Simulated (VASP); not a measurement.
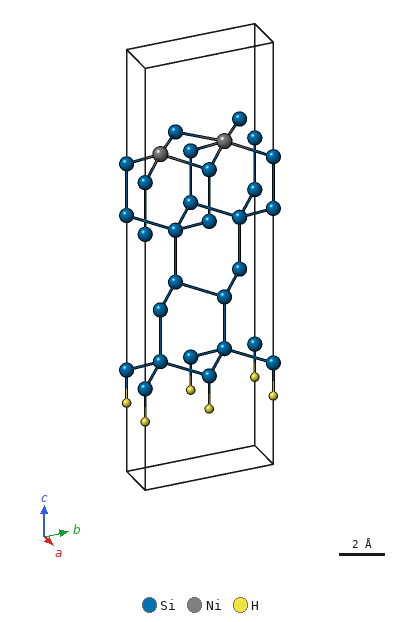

*The input geometry (ball-and-stick view of the 1 × 2 repeat of the cell, with the vacuum cut short, seen slightly off an axis).*

Workfunction calculation, with input and output: NiSi$_{8}$H (part 1 of 2)

The run: workfunction calculation of NiSi$_{8}$H (interface cell, 10 atoms in the cell). Method and program: Kohn-Sham DFT of a periodic cell, PBE, VASP PAW PBE potentials, recommended, no spin polarisation (VASP 6.6.1).

INCAR:
```
SYSTEM = Si8NiH
  ALGO = Fast
  DIPOL = 0.5 0.5 0.513
  EDIFF = 1E-7
  ENCUT = 240
  GGA = PE
  IDIPOL = 3
  ISIF = 2
  ISMEAR = 1
  KPAR = 4
  LASPH = .TRUE.
  LCHARG = .TRUE.
  LDIPOL = .TRUE.
  LREAL = .FALSE.
  LVACPOTAV = .TRUE.
  LVHAR = .TRUE.
  LWAVE = .FALSE.
  NELM = 100
  PREC = Accurate
  SIGMA = 0.1
```

KPOINTS:
```
k-points
0
G
  10 10 1
  0 0 0
```

POSCAR:
```
Si8NiH                                  
1.0
    3.8668983000      0.0000000000      0.0000000000
   -1.9334491000      3.3488322000      0.0000000000
    0.0000000000      0.0000000000     24.3587415900
  Si              Ni              H             
     8     1     1
Direct
     0.0000000000000000    0.0000000000000000    0.3076707207876070
     0.6666669999999968    0.3333330000000032    0.3389129117992027
     0.6666669999999968    0.3333330000000032    0.4360020147563698
     0.3333330000000032    0.6666669999999968    0.4683660984587407
     0.3333330000000032    0.6666669999999968    0.5657415250906054
     0.0000000000000000    1.0000000000000000    0.5978464545686887
     0.0000000000000000    0.0000000000000000    0.6948871362655243
     0.3333330000000032    0.6666669999999968    0.7503063755968093
     0.6666669999999968    0.3333330000000032    0.7285521370527579
     0.0000000000000000    0.0000000000000000    0.2456401656237078
```

Launched with:
```bash
cat potpaw_PBE.64/Si/POTCAR potpaw_PBE.64/Ni/POTCAR potpaw_PBE.64/H/POTCAR > POTCAR
mpirun -np 4 vasp_std > vasp.out
```

OSZICAR:
```
N       E                     dE             d eps       ncg     rms          rms(c)
DAV:   1     0.133554105772E+03    0.13355E+03   -0.10668E+04   756   0.688E+02
DAV:   2    -0.426952493275E+02   -0.17625E+03   -0.17311E+03   958   0.187E+02
DAV:   3    -0.539164995082E+02   -0.11221E+02   -0.11084E+02   932   0.527E+01
DAV:   4    -0.542956472321E+02   -0.37915E+00   -0.37774E+00  1194   0.969E+00
DAV:   5    -0.543032539432E+02   -0.76067E-02   -0.76022E-02  1104   0.123E+00    0.178E+01
RMM:   6    -0.594060727645E+02   -0.51028E+01   -0.87589E+01  1028   0.615E+01    0.242E+01
RMM:   7    -0.528497119128E+02    0.65564E+01   -0.18330E+01   833   0.323E+01    0.790E+00
RMM:   8    -0.520284726370E+02    0.82124E+00   -0.72227E+00   843   0.173E+01    0.509E+00
RMM:   9    -0.527297604610E+02   -0.70129E+00   -0.18853E+00   905   0.498E+00    0.765E+00
RMM:  10    -0.518873922409E+02    0.84237E+00   -0.11676E+00   924   0.557E+00    0.151E+00
RMM:  11    -0.518191491486E+02    0.68243E-01   -0.28133E-01   912   0.210E+00    0.168E+00
RMM:  12    -0.518170252906E+02    0.21239E-02   -0.53486E-02   946   0.145E+00    0.123E+00
RMM:  13    -0.517999793047E+02    0.17046E-01   -0.16137E-02   878   0.624E-01    0.656E-01
RMM:  14    -0.517960260017E+02    0.39533E-02   -0.17498E-02   921   0.606E-01    0.324E-01
RMM:  15    -0.517937127932E+02    0.23132E-02   -0.44266E-03   952   0.293E-01    0.163E-01
RMM:  16    -0.517935365229E+02    0.17627E-03   -0.48180E-03   974   0.323E-01    0.113E-01
RMM:  17    -0.517934174736E+02    0.11905E-03   -0.11985E-03   930   0.224E-01    0.174E-02
RMM:  18    -0.517937039159E+02   -0.28644E-03   -0.60520E-04   948   0.116E-01    0.534E-02
RMM:  19    -0.517938281022E+02   -0.12419E-03   -0.15512E-04   976   0.626E-02    0.285E-02
RMM:  20    -0.517939800303E+02   -0.15193E-03   -0.38057E-05   882   0.258E-02    0.198E-02
RMM:  21    -0.517940192788E+02   -0.39248E-04   -0.14755E-05   919   0.196E-02    0.107E-02
RMM:  22    -0.517940651311E+02   -0.45852E-04   -0.26765E-05   964   0.159E-02    0.759E-03
RMM:  23    -0.517940876908E+02   -0.22560E-04   -0.67306E-06   941   0.130E-02    0.147E-03
RMM:  24    -0.517940966951E+02   -0.90043E-05   -0.20572E-06   881   0.542E-03    0.158E-03
RMM:  25    -0.517940994190E+02   -0.27239E-05   -0.60372E-07   709   0.429E-03    0.281E-03
RMM:  26    -0.517941001466E+02   -0.72756E-06   -0.33043E-07   677   0.403E-03    0.813E-04
RMM:  27    -0.517941004883E+02   -0.34172E-06   -0.14123E-07   582   0.140E-03    0.592E-04
RMM:  28    -0.517941008558E+02   -0.36750E-06   -0.47758E-08   497   0.114E-03    0.212E-04
RMM:  29    -0.517941008880E+02   -0.32183E-07   -0.12528E-08   376   0.750E-04
   1 F= -.51794101E+02 E0= -.51792715E+02  d E =-.415670E-02
```

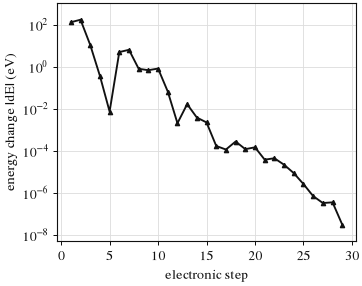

*Convergence of the self-consistent field: energy change |dE| against the electronic step.*

It takes 29 electronic steps. The density is held fixed in the first few steps, and dE rises again when its update begins.

Parts of OUTCAR:
```
SYSTEM = Si8NiH
   EDIFF = 1E-7
   ENCUT = 240
   GGA = PE
   ISIF = 2
   ISMEAR = 1
   LASPH = .TRUE.
   LREAL = .FALSE.
   NELM = 100
   PREC = Accurate

 ion  position               nearest neighbor table
   1  0.000  0.000  0.308-  10 1.51   2 2.36   2 2.36   2 2.36
   2  0.667  0.333  0.339-   1 2.36   1 2.36   1 2.36   3 2.36
   3  0.667  0.333  0.436-   2 2.36   4 2.37   4 2.37   4 2.37
   4  0.333  0.667  0.468-   3 2.37   3 2.37   3 2.37   5 2.37
   5  0.333  0.667  0.566-   6 2.37   6 2.37   6 2.37   4 2.37
   6  0.000  0.000  0.598-   7 2.36   5 2.37   5 2.37   5 2.37
   7  0.000  0.000  0.695-   6 2.36   9 2.38   9 2.38   9 2.38   8 2.61   8 2.61   8 2.61
   8  0.333  0.667  0.750-   9 2.29   9 2.29   9 2.29   7 2.61   7 2.61   7 2.61
   9  0.667  0.333  0.729-   8 2.29   8 2.29   8 2.29   7 2.38   7 2.38   7 2.38
  10  0.000  0.000  0.246-   1 1.51

  LATTYP: Found a hexagonal cell.
 ALAT       =     3.8668983000
 C/A-ratio  =     6.2992971887

  Lattice vectors:

 A1 = (   3.8668983000,   0.0000000000,   0.0000000000)
 A2 = (  -1.9334491000,   3.3488322000,   0.0000000000)
 A3 = (   0.0000000000,   0.0000000000,  24.3587415900)

Analysis of symmetry for initial positions (statically):
=====================================================================
 Subroutine PRICEL returns:
 Original cell was already a primitive cell.

 Routine SETGRP: Setting up the symmetry group for a
 hexagonal supercell.

 Subroutine GETGRP returns: Found  6 space group operations
 (whereof  6 operations were pure point group operations)
 out of a pool of 24 trial point group operations.

The static configuration has the point symmetry C_3v.

Analysis of symmetry for dynamics (positions and initial velocities):
=====================================================================
 Subroutine PRICEL returns:
 Original cell was already a primitive cell.

 Routine SETGRP: Setting up the symmetry group for a
 hexagonal supercell.

 Subroutine GETGRP returns: Found  6 space group operations
 (whereof  6 operations were pure point group operations)
 out of a pool of 24 trial point group operations.

The dynamic configuration has the point symmetry C_3v.

 Subroutine INISYM returns: Found  6 space group operations
 (whereof  6 operations are pure point group operations),
 and found     1 'primitive' translations

----------------------------------------------------------------------------------------

                                     Primitive cell

  volume of cell :     315.4358

  direct lattice vectors                    reciprocal lattice vectors
     3.866898300  0.000000000  0.000000000     0.258605198  0.149305775  0.000000000
    -1.933449100  3.348832200  0.000000000     0.000000000  0.298611558  0.000000000
     0.000000000  0.000000000 24.358741590     0.000000000  0.000000000  0.041053024

  length of vectors
     3.866898300  3.866898308 24.358741590     0.298611558  0.298611558  0.041053024

  position of ions in fractional coordinates (direct lattice)
     0.000000000  0.000000000  0.307670721
     0.666667000  0.333333000  0.338912912
     0.666667000  0.333333000  0.436002015
     0.333333000  0.666667000  0.468366098
     0.333333000  0.666667000  0.565741525
     0.000000000  0.000000000  0.597846455
     0.000000000  0.000000000  0.694887136
     0.333333000  0.666667000  0.750306376
     0.666667000  0.333333000  0.728552137
     0.000000000  0.000000000  0.245640166

  ion indices of the primitive-cell ions
   primitive index   ion index
                 1           1
                 2           2
                 3           3
                 4           4
                 5           5
                 6           6
                 7           7
                 8           8
                 9           9
                10          10

----------------------------------------------------------------------------------------

 KPOINTS: k-points

Automatic generation of k-mesh.
 Grid dimensions read from file:
 generate k-points for:   10   10    1

 Generating k-lattice:

  Cartesian coordinates                     Fractional coordinates (reciprocal lattice)
     0.025860520  0.014930578  0.000000000     0.100000000  0.000000000  0.000000000
     0.000000000  0.029861156  0.000000000     0.000000000  0.100000000  0.000000000
     0.000000000  0.000000000  0.041053024     0.000000000  0.000000000  1.000000000

  Length of vectors
     0.029861156  0.029861156  0.041053024

  Shift w.r.t. Gamma in fractional coordinates (k-lattice)
     0.000000000  0.000000000  0.000000000

 Subroutine IBZKPT returns following result:
 ===========================================

 Found     14 irreducible k-points:

 Following reciprocal coordinates:
            Coordinates               Weight
  0.000000  0.000000  0.000000      1.000000
  0.100000  0.000000  0.000000      6.000000
  0.200000  0.000000  0.000000      6.000000
  0.300000  0.000000  0.000000      6.000000
  0.400000  0.000000  0.000000      6.000000
  0.500000 -0.000000  0.000000      3.000000
  0.100000  0.100000  0.000000      6.000000
  0.200000  0.100000  0.000000     12.000000
  0.300000  0.100000  0.000000     12.000000
  0.400000  0.100000  0.000000     12.000000
  0.200000  0.200000  0.000000      6.000000
  0.300000  0.200000  0.000000     12.000000
  0.400000  0.200000  0.000000      6.000000
  0.300000  0.300000  0.000000      6.000000
   k-points           NKPTS =     14   k-points in BZ     NKDIM =     14   number of bands    NBANDS=     27
   number of dos      NEDOS =    301   number of ions     NIONS =     10
   total plane-waves  NPLWV =  50400
   dimension x,y,z NGX =    20 NGY =   20 NGZ =  126
   dimension x,y,z NGXF=    40 NGYF=   40 NGZF=  252
   ions per type =               8   1   1
   NGX,Y,Z   is equivalent  to a cutoff of   8.60,  8.60,  8.60 a.u.
   NGXF,Y,Z  is equivalent  to a cutoff of  17.20, 17.20, 17.20 a.u.
 SYSTEM =  Si8NiH
   PREC   = accura    normal or accurate (medium, high low for compatibility)
   ISTART =      0    job   : 0-new  1-cont  2-samecut
   ICHARG =      2    charge: 1-file 2-atom 10-const
   ISPIN  =      1    spin polarized calculation?
   LNONCOLLINEAR =      F non collinear calculations
   LSORBIT =      F    spin-orbit coupling
   LASPH  =      T    aspherical Exc in radial PAW
   ENCUT  =  240.0 eV  17.64 Ry    4.20 a.u.   4.88  4.88 30.77*2*pi/ulx,y,z
   NELM   =    100;   NELMIN=  2; NELMDL= -5     # of ELM steps
   EDIFF  = 0.1E-06   stopping-criterion for ELM
   LREAL  =      F    real-space projection
   EDIFFG = 0.1E-05   stopping-criterion for IOM
   NSW    =      0    number of steps for IOM
   IBRION =     -1    ionic relax: 0-MD 1-quasi-New 2-CG
   NFREE  =      0    steps in history (QN), initial steepest desc. (CG)
   ISIF   =      2    stress and relaxation
   ISYM   =      2    0-nonsym 1-usesym 2-fastsym
   POTIM  = 0.5000    time-step for ionic-motion
   TEBEG  =    0.0;   TEEND  =   0.0 temperature during run
   PSTRESS=    0.0 pullay stress
   NELECT =      43.0000    total number of electrons
   NUPDOWN=      -1.0000    fix difference up-down
   EMIN   =  10.00;   EMAX   =-10.00  energy-range for DOS
   EFERMI =   0.00;   METHOD = LEGACY
   ISMEAR =     1;   SIGMA  =   0.10  broadening in eV -4-tet -1-fermi 0-gaus
   EFERMI_NEDOS =   21; number of points for ismear=-14 and -15
   IALGO  =     68    algorithm
   IMIX   =      4    mixing-type and parameters
     AMIX     =   0.40;   BMIX     =  1.00
     AMIX_MAG =   1.60;   BMIX_MAG =  1.00
  volume/ion in A,a.u.               =      31.54       212.87
  Fermi-wavevector in a.u.,A,eV,Ry     =   0.842547  1.592182  9.658571  0.709885
  Thomas-Fermi vector in A             =   1.957271
   LORBIT       =      0    0 simple, 1 ext, 2 COOP (PROOUT), +10 PAW based schemes
   GGA     = PE    functional components
   LHFCALC =     F    Hartree Fock is set to
   AEXX    =    0.0000 exact exchange contribution
   IVDW    =     0    specifies the selected vdW correction
   LEPSILON=     F    determine dielectric tensor
   LRPA    =     F    only Hartree local field effects (RPA)
 non-spin polarized calculation
 RMM-DIIS sequential band-by-band and
 Methfessel and Paxton  Order N= 1 SIGMA  =   0.10
  energy-cutoff  :      240.00
```

Time and hardware: the VASP run behind this took 32 s of wall time on 4 MPI ranks of Intel Xeon 6975P-C (Granite Rapids). The host was shared with other jobs.
